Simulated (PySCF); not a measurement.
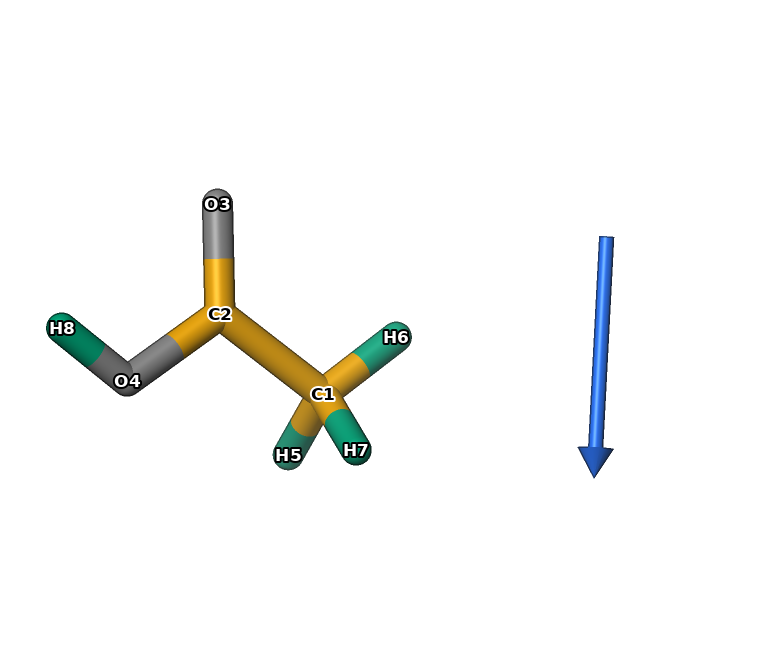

The arrow beside the molecule shows the direction of the dipole moment, from the negative to the positive end (its length means nothing). Computed geometry: GFN2-xTB optimisation. No frequency run is at hand to confirm it as a minimum. Method: ωB97X-D/def2-SVPD, gas phase (PySCF 2.14.0).

How large is the dipole moment?

Answer. 1.90 D; it points from the side of O3 to the side of H5, H7 (the outermost atoms at the two ends).

Timing: the TDDFT wB97X-D/def2-SVPD run behind this (8 atoms in its input) needed 7 s of wall time on one thread (processor not recorded).
